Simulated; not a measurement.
System: CH₇AsSi···NH₃.

```xyz
14

Si   -0.5238   -1.2389   -0.4589
N     1.1277    1.4653    1.3528
H     0.3841   -1.6111    0.6620
H    -1.1441   -2.4990   -0.9599
C    -1.8276   -0.0306    0.1103
H     1.6791    2.2189    0.9609
As    0.6649   -0.3392   -2.2999
H     0.9790    1.6828    2.3308
H     1.7000    0.6301    1.3192
H    -2.4925    0.2430   -0.7118
H    -2.4320   -0.4627    0.9118
H    -1.3317    0.8663    0.4881
H     1.5327    0.5454   -1.4180
H     1.6843   -1.4702   -2.2874
```

The product side of a reaction path; geometry: PBE0-D4/def2-TZVP.

Method: RKS PBE0-D4/def2-TZVPP.

**What will maps of the electron density and electron localisation function show?**

C–Si (1.87 Å): the density is about 0.97 e/Å³ at the midpoint; the ELF peaks at about 0.95 between the atoms (a shared electron pair).
Si–As (2.37 Å): ρ is about 0.64 e/Å³ halfway; the ELF peaks at about 0.95 between the atoms, as expected for a shared electron pair.
C–H (1.09 Å): ρ is about 1.9 e/Å³ halfway; the ELF climbs to about 1 towards the hydrogen, as it does in any bond to H: a covalent bond by its length.

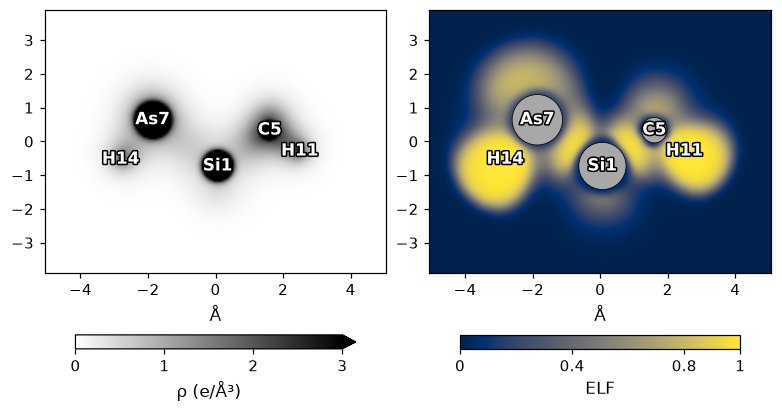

Computed electron density and electron localisation function on the plane of atoms Si1, C5 and H11, in this order. Grey discs cover the atomic cores in the ELF map. 

Run time: the PBE0-D4/def2-TZVPP run behind this (14 atoms in its input) took 2.3 s (wall time) on 8 threads of Arm Neoverse V2. Launch command: `dft run in.yaml --threads 8 --pin off --events-out ev --progress --plain --max-ram 19148MiB`. The host was shared, so the time is rough. The program was a development build.
